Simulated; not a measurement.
Single-point calculation, with input and output: HCl

The run: single-point calculation of HCl, SMILES Cl. Method and program: HF/6-31G*, UHF.

A bond length was changed on purpose from its optimised value.

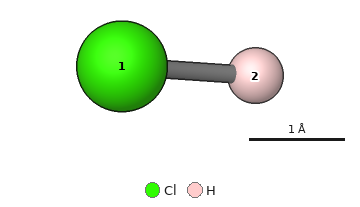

*The structure as given in the input (ball-and-stick view, seen at a tilt; atoms are numbered from 1 in the order of the input).*

Bond lengths as drawn: Cl–H 1.60 Å.

Input file
```yaml
crystal:
  periodic: [false, false, false]
  atoms:
    - symbol: Cl
      position_ang: [0.819009, -0.267753, 0.421205]
    - symbol: H
      position_ang: [-0.546000, 0.178500, -0.280800]
basis:
  gaussian: {orbitals: 6-31G_st_-spherical.json}
magnetization: {spin_polarized: true, initial_magnetization: 0}
hamiltonian: {xc: hf}
accuracy: high
```

Launch command:
```bash
dft run input.yaml --threads 1 --pin off --max-ram 2610MiB --events-out events.jsonl --progress --plain --runs-dir runs
```

Log
```
Functional definition: HF
  name "HF"
  exchange = exact_x
  correlation = 0
319 factors; integrals over basis functions are off by at most 3.1e-9 eV
mean field evaluation 1: about -12516.9937 eV, gradient 8.5e0 eV
mean field evaluation 2: about -12516.9978 eV, gradient 8.5e0 eV
mean field evaluation 4: about -12517.6874 eV, gradient 6.9e-1 eV
mean field evaluation 8: about -12517.6940 eV, gradient 1.3e-3 eV
mean field evaluation 16: about -12504.1919 eV, gradient 2.2e1 eV
mean field evaluation 32: about -12516.9937 eV, gradient 8.5e0 eV
mean field -12517.69396220 eV, -460.0167683132 hartree, gradient 1.0e-8 eV, S^2 0.000000; 0 other end points of the search recorded, 0 dependent functions left out
reference -12517.69396220 eV, -460.0167683132 hartree; 9, 9 occupied and 11, 11 virtual orbitals, 319 factors
Total energy: -12517.69396220 eV, -460.0167683132 hartree
```

Results in brief

| quantity | value |
| --- | --- |
| outcome | converged |
| total energy | −460.016768 hartree |
| basis functions | 20 |
| SCF solution under orbital rotations | stable |
| hardware | 1 thread of Arm Neoverse V2, 24 GiB of memory available, shared host |
| peak memory | 0.078 GiB |

Cost: the run behind this (2 atoms in its input) took 0.14 s on one thread of Arm Neoverse V2. The machine was shared, and the program was a development build.
